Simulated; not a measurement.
C₂H₇BrOSi: several calculations on one system

**1. Relaxation**

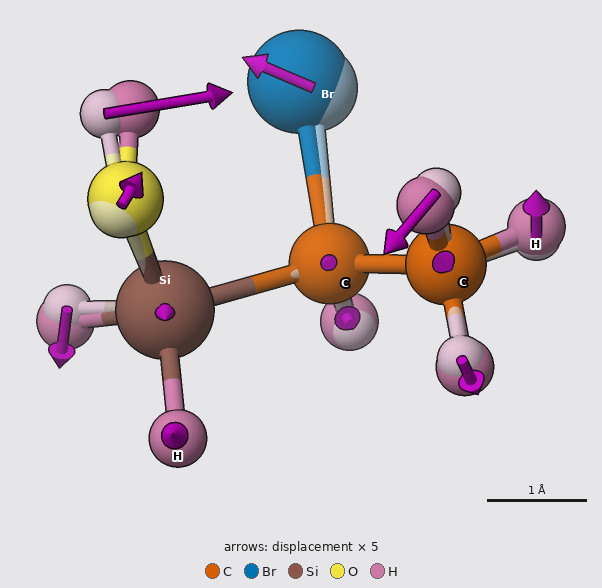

This is a relaxation of C$_{2}$H$_{7}$BrOSi. The starting structure is drawn faded, the final one solid; purple arrows show the displacements, 5 times their true length. The two geometries are superimposed by the best rigid fit.

The picture is a ball-and-stick view, seen face on.

The run was meant to prepare an end point of a later path (hydrogen shift) calculation, from a guessed geometry; whether the relaxed structure still is that end point isn't judged here.

Computed with RKS PBE/def2-SVP.

Input file:
```yaml
crystal:
  periodic: [false, false, false]
  atoms:
    - { symbol: C, position_ang: [-1.0808, -0.6645, 0.9706] }
    - { symbol: C, position_ang: [0.3277, -0.3755, 0.6057] }
    - { symbol: Br, position_ang: [0.9617, 1.0875, 1.7421] }
    - { symbol: Si, position_ang: [0.7643, 0.0964, -1.1653] }
    - { symbol: O, position_ang: [-0.0209, 1.5013, -1.6608] }
    - { symbol: H, position_ang: [-1.7542, 0.277, 0.7659] }
    - { symbol: H, position_ang: [-1.2144, -0.8751, 2.0222] }
    - { symbol: H, position_ang: [-1.5009, -1.4328, 0.3661] }
    - { symbol: H, position_ang: [0.9323, -1.2268, 0.9375] }
    - { symbol: H, position_ang: [0.2232, -0.993, -2.0384] }
    - { symbol: H, position_ang: [2.1404, 0.2349, -1.3467] }
    - { symbol: H, position_ang: [0.2985, 2.3155, -1.1648] }
basis:
  gaussian: { orbitals: def2-SVP }
hamiltonian:
  xc: pbe
relax:
  f_tol: 0.02
  max_steps: 50
output:
  orbitals: {}
```

Run as
```bash
dft run input.yaml --threads 2 --pin off --max-ram 3072MiB --backend cpu --events-out ev --progress --plain --runs-dir out
```

Atoms of which element are displaced furthest, and by how much?

Answer. Hydrogen: up to 0.28 Å, against 0.16 Å for bromine.

Describe the change and its energy.

Answer. Over 7 geometry steps the energy falls by 36.5 kJ/mol. Largest force component: 3 eV/Å at the start, 0.015 eV/Å at the end. The atom that moves furthest after the best rigid fit is H12 (0.28 Å). By element the largest moves are H 0.28 Å, Br 0.16 Å, O 0.09 Å, C 0.07 Å, Si 0.05 Å. Some distances before and after: Si4–H11 1.395 → 1.505 Å, C1–H6 1.175 → 1.109 Å, C2–Br3 1.958 → 2.006 Å, C1–H8 1.064 → 1.112 Å. Among the angles between lasting bonds that change: C1–C2–Si4 120.0° → 115.2°, C1–C2–H9 107.3° → 111.7°, C2–Si4–H11 112.1° → 107.9°.

**2. Relaxation**

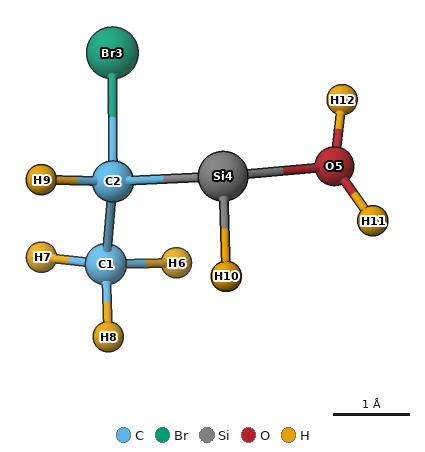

This is the input geometry for a relaxation of C$_{2}$H$_{7}$BrOSi. A ball-and-stick model, seen at a tilt.

The run was meant to prepare an end point of a later path (hydrogen shift) calculation, from a guessed geometry; whether the relaxed structure still is that end point isn't judged here.

All numbers below come from RKS PBE/def2-SVP.

Input
```yaml
crystal:
  periodic: [false, false, false]
  atoms:
    - { symbol: C, position_ang: [-1.0808, -0.6645, 0.9706] }
    - { symbol: C, position_ang: [0.3277, -0.3755, 0.6057] }
    - { symbol: Br, position_ang: [0.9617, 1.0875, 1.7421] }
    - { symbol: Si, position_ang: [0.7643, 0.0964, -1.1653] }
    - { symbol: O, position_ang: [-0.0209, 1.5013, -1.6608] }
    - { symbol: H, position_ang: [-1.7542, 0.277, 0.7659] }
    - { symbol: H, position_ang: [-1.2144, -0.8751, 2.0222] }
    - { symbol: H, position_ang: [-1.5009, -1.4328, 0.3661] }
    - { symbol: H, position_ang: [0.9323, -1.2268, 0.9375] }
    - { symbol: H, position_ang: [0.2232, -0.993, -2.0384] }
    - { symbol: H, position_ang: [-0.39204, 1.19506, -2.526] }
    - { symbol: H, position_ang: [0.2985, 2.3155, -1.1648] }
basis:
  gaussian: { orbitals: def2-SVP }
hamiltonian:
  xc: pbe
relax:
  f_tol: 0.02
  max_steps: 50
```

Launched with:
```bash
dft run input.yaml --threads 2 --pin off --max-ram 3072MiB --backend cpu --events-out ev --progress --plain --runs-dir out
```

What does the optimiser find from here?

After 13 geometry steps the energy has fallen by 60.1 kcal/mol. Largest force component: 6.5 eV/Å at the start, 0.017 eV/Å at the end. H11 moves most after the best rigid fit: 1.08 Å. By element the largest moves are H 1.08 Å, Br 0.57 Å, Si 0.50 Å, O 0.19 Å, C 0.10 Å. Some distances before and after: Br3–H12 3.225 → 2.222 Å, Si4–O5 1.684 → 2.069 Å, C2–Si4 1.884 → 1.993 Å, C2–Br3 1.958 → 2.035 Å. Among the angles between lasting bonds that change: H11–O5–H12 143.2° → 104.5°, C2–Si4–O5 112.2° → 88.3°, O5–Si4–H10 105.5° → 90.5°. Among other motions, groups turn about C2–Si4 by about 25°.

History of the run:

```tsv
step	E − E(0), kcal/mol	largest force component, eV/Å
0	0.00	6.4646
1	-31.90	3.2957
2	-49.81	1.1574
3	-54.77	0.7098
4	-56.03	0.7380
5	-57.08	0.6794
6	-58.32	0.8588
7	-58.96	1.0257
8	-59.58	0.5367
9	-59.93	0.1192
10	-60.04	0.0544
11	-60.06	0.0626
12	-60.08	0.0255
13	-60.09	0.0168
```

The structure at the end:

```xyz
12

C    -1.0775   -0.6551    0.8985
C     0.3644   -0.3790    0.5077
Br    0.9174    1.4199    1.2831
Si    0.8778   -0.3258   -1.4177
O    -0.1873    1.4400   -1.5884
H    -1.7799    0.0448    0.4011
H    -1.2497   -0.6084    1.9947
H    -1.3372   -1.6780    0.5511
H     1.0596   -1.0658    1.0342
H    -0.3673   -1.1366   -1.8586
H     0.2939    1.9809   -2.2466
H     0.0302    1.8682   -0.7043
```

The end point in the same view:

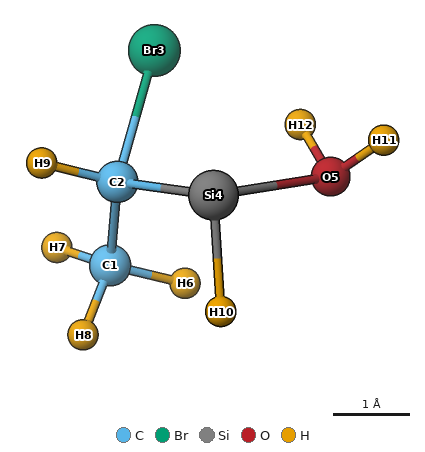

**3. Path**

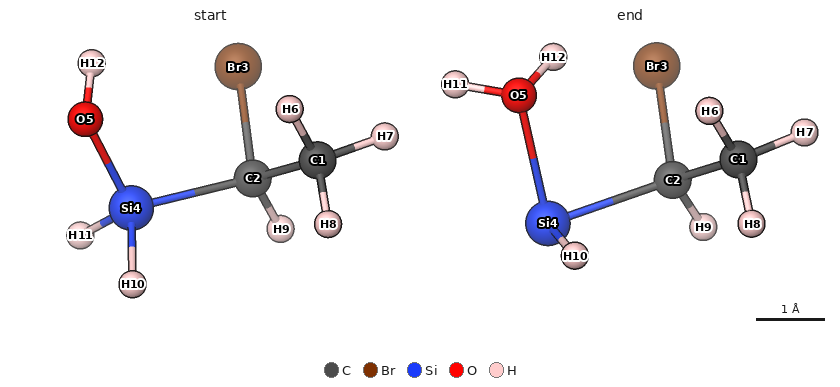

The two relaxed end points of a path for C$_{2}$H$_{7}$BrOSi. A ball-and-stick model, seen at a tilt.

The calculation used an electronic-structure code, RKS PBE/def2-SVP.

Set-up: 5 movable images; climbing image; force threshold 0.05 eV/Å; iteration limit 60.

Start:
```xyz
12

C    -1.1126   -0.6185    0.9340
C     0.3561   -0.3727    0.6221
Br    1.0291    1.2073    1.6597
Si    0.7388    0.0801   -1.1965
O    -0.0113    1.5348   -1.5733
H    -1.7434    0.2252    0.5885
H    -1.2912   -0.7700    2.0175
H    -1.4491   -1.5333    0.3998
H     0.9962   -1.2060    0.9767
H     0.1294   -0.9423   -2.1127
H     2.2345    0.1098   -1.3611
H     0.2005    2.2304   -0.9205
```

End:
```xyz
12

C    -1.1270   -0.5650    0.8304
C     0.3848   -0.5425    0.6822
Br    1.1021    1.1443    1.5669
Si    1.2047   -0.5986   -1.1340
O     0.4965    1.3207   -1.4445
H    -1.6105    0.2387    0.2381
H    -1.4639   -0.4776    1.8850
H    -1.4968   -1.5326    0.4284
H     0.8589   -1.3319    1.3022
H    -0.0719   -1.1905   -1.7837
H     1.1626    1.7646   -2.0071
H     0.6374    1.7153   -0.5297
```

What barrier does the band find between them, and by what path?

Forward barrier 279.4 kJ/mol, backward barrier 78.1 kJ/mol, with image 4 at the top; the reaction energy is +201.3 kJ/mol. A hydrogen atom shifts from one atom to another. Breaking: Si4–H11 (1.51 → 1.63 at the top → 2.52 Å). Forming: O5–H11 (2.67 → 1.31 at the top → 0.98 Å). The band converged in 12 iterations, with a climbing image at the top.

Energies of the converged images:

```
image  path (Å)  E (kJ/mol)
    0      0.00         0.0
    1      0.48         4.8
    2      0.97        42.9
    3      1.45       170.5
    4      1.93       279.4
    5      2.48       215.7
    6      3.03       201.3
```

The geometry at the top of the path:

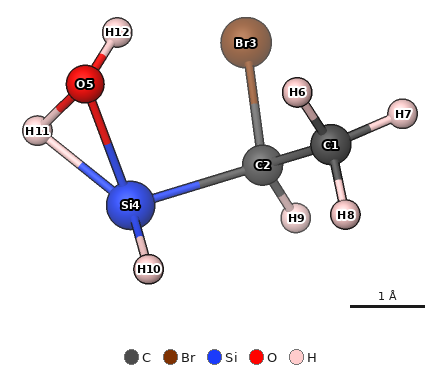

The run took 2.1 min on 2 threads of Intel(R) Xeon(R) Platinum 8488C (Sapphire Rapids) (shared host), peak memory 0.2 GiB.
